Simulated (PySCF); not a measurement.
# C2H2O (oxirene): levels of theory compared

Aim: a comparison of 4 runs (HF/3-21G, B2PLYP/aug-cc-pVDZ, BHLYP/aug-cc-pVDZ, CAM-B3LYP/aug-cc-pVDZ) of C2H2O (oxirene). The job is set up through a Python script.

Program for the calculation: PySCF 2.14.0.

1 further run of the same task is left out (set aside as unsound or not needed).

## (1) The system as given

C2H2O: 5 atoms, total charge 0, spin state singlet. As SMILES, `C1=CO1`. The shape is that of a PBE0-D4/def2-TZVP optimisation.

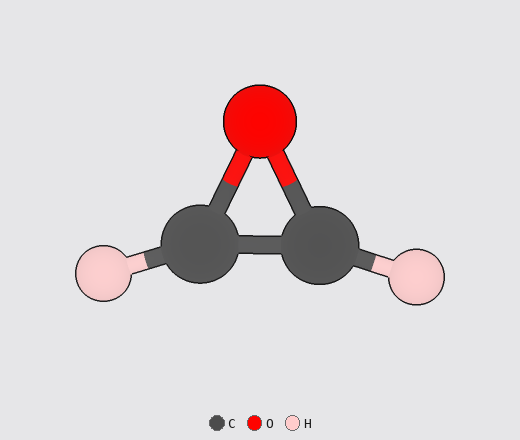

Viewed from a chosen angle; carbon dark grey, oxygen red, hydrogen pink.

## (2) The energy at HF/3-21G (run 1)

Input file job.py:

```python
# C1=CO1
from pyscf import gto, scf

mol = gto.M(
    atom='''
C       -0.550820      -0.179980      -0.281690
C        0.460490       0.413850       0.178260
O        0.401180      -1.038480       0.459010
H       -1.479160      -0.375050      -0.779730
H        1.168330       1.179640       0.424140
''',
    verbose=3,
    basis='3-21g',
    max_memory=1860,
)

mf = scf.RHF(mol)
mf.conv_tol = 1e-10
mf.kernel()
if not mf.converged:
    mf = mf.newton().run(mf.mo_coeff, mf.mo_occ)

e_final = mf.e_tot
print('Final energy', e_final)
```

On the command line:

```console
OMP_NUM_THREADS=1 python job.py
```

What it wrote:

```text
converged SCF energy = -150.723433871699
Final energy -150.72343387169897
```

Run time: 0.64 s. Hardware: 1 thread of Arm Neoverse V1, shared host; peak memory 0.091 GiB.

## (3) A single-point energy at B2PLYP/aug-cc-pVDZ (run 2)

Input file calc.py:

```python
from pyscf import gto, dft, mp

mol = gto.Mole()
mol.atom = '''
C       -0.550820      -0.179980      -0.281690
C        0.460490       0.413850       0.178260
O        0.401180      -1.038480       0.459010
H       -1.479160      -0.375050      -0.779730
H        1.168330       1.179640       0.424140
'''
mol.verbose = 4
mol.max_memory = 1860
mol.basis = 'aug-cc-pvdz'
mol.build()

mf = dft.RKS(mol, xc='0.53*HF + 0.47*B88, 0.73*LYP')
mf.conv_tol = 1e-10
mf.grids.level = 5
mf.kernel()
if not mf.converged:
    mf = mf.newton().run(mf.mo_coeff, mf.mo_occ)

pt = mp.MP2(mf, frozen=3).run()
e_tot = mf.e_tot + 0.27 * pt.e_corr
print('PT2 part  %.8f' % (0.27 * pt.e_corr))
print('E(%s) = %.9f' % ('B2PLYP', e_tot))
```

On the command line:

```console
OMP_NUM_THREADS=1 python calc.py
```

What it wrote:

```text
PySCF version 2.14.0

[INPUT] num. atoms = 5
[INPUT] num. electrons = 22
[INPUT] charge = 0
[INPUT] spin (= nelec alpha-beta = 2S) = 0
[INPUT] symmetry False subgroup None
[INPUT] Mole.unit = angstrom
[INPUT] Symbol           X                Y                Z      unit          X                Y                Z       unit  Magmom
[INPUT]  1 C     -0.550820000000  -0.179980000000  -0.281690000000 AA   -1.040898943933  -0.340112907899  -0.532316952029 Bohr   0.0
[INPUT]  2 C      0.460490000000   0.413850000000   0.178260000000 AA    0.870199983101   0.782063156651   0.336862578965 Bohr   0.0
[INPUT]  3 O      0.401180000000  -1.038480000000   0.459010000000 AA    0.758120326653  -1.962442785838   0.867403188437 Bohr   0.0
[INPUT]  4 H     -1.479160000000  -0.375050000000  -0.779730000000 AA   -2.795207294412  -0.708741783018  -1.473476151107 Bohr   0.0
[INPUT]  5 H      1.168330000000   1.179640000000   0.424140000000 AA    2.207823723113   2.229196525582   0.801508438473 Bohr   0.0

[... 62 lines left out ...]
converged SCF energy = -152.195291872962
[... 1 line left out ...]
******** <class 'pyscf.mp.mp2.RMP2'> ********
nocc = 8, nmo = 84
frozen orbitals 3
E(RMP2) = -152.774866177913  E_corr = -0.579574304951374
E(SCS-RMP2) = -152.760520760974  E_corr = -0.565228888012219
E_corr(same-spin) = -0.150300320687804
E_corr(oppo-spin) = -0.42927398426357
PT2 part  -0.15648506
E(B2PLYP) = -152.351776935
```

Run time: 15 s. Hardware: 1 thread of Arm Neoverse V1, shared host; peak memory 0.41 GiB.

Run 3 isn't shown in full; the table further down has it.

## (4) A single-point energy at CAM-B3LYP/aug-cc-pVDZ (run 4)

Input file calc.py:

```python
from pyscf import gto, dft

molecule = gto.Mole()
molecule.atom = '''
C   -0.550820  -0.179980  -0.281690
C    0.460490   0.413850   0.178260
O    0.401180  -1.038480   0.459010
H   -1.479160  -0.375050  -0.779730
H    1.168330   1.179640   0.424140
'''
molecule.max_memory = 1860
molecule.charge = 0
molecule.spin = 0
molecule.verbose = 3
molecule.basis = 'aug-cc-pvdz'
molecule.build()

mf = dft.RKS(molecule)
mf.xc = 'cam-b3lyp'
mf.conv_tol = 1e-10
mf.grids.level = 5
mf.kernel()
if not mf.converged:
    mf = mf.newton().run(mf.mo_coeff, mf.mo_occ)

etot = mf.e_tot
print('E = %.10f Eh' % etot)
```

On the command line:

```console
OMP_NUM_THREADS=1 python calc.py
```

What it wrote:

```text
converged SCF energy = -152.422101264843
E = -152.4221012648 Eh
```

Wall time 24 s (1 thread of Arm Neoverse V1, shared host); peak memory 0.41 GiB.

## (5) Overview of the runs

```
run                  level  frozen core orbitals  integration grid  energy (Eh)  dipole moment (D)  HOMO energy (eV)  LUMO energy (eV)  wall time
  1               HF/3-21G                     –                 –  -150.723434               2.94             -9.16              4.26     0.64 s
  2     B2PLYP/aug-cc-pVDZ                     3                 5  -152.351777               2.44             -7.21              0.37       15 s
  3      BHLYP/aug-cc-pVDZ                     –                 5  -152.400241               2.44             -7.27              0.29       15 s
  4  CAM-B3LYP/aug-cc-pVDZ                     –                 5  -152.422101               2.39             -7.36              0.39       24 s
```

## (6) Summary of results

```
            quantity          value
 run 4: total energy  -152.42210 Eh
run 4: dipole moment         2.39 D
  run 4: HOMO energy       -7.36 eV
  run 4: LUMO energy        0.39 eV
run 4: HOMO–LUMO gap        7.75 eV
```

**Reading.** The dipole moment (its size) runs from 2.39 D (CAM-B3LYP/aug-cc-pVDZ) to 2.94 D (HF/3-21G). The two ends differ in method and basis. The HOMO–LUMO gap runs from 7.56 eV (BHLYP/aug-cc-pVDZ) to 13.43 eV (HF/3-21G). Totals of different functionals can't be ranked against each other. All runs together took 55 s, the longest 24 s.
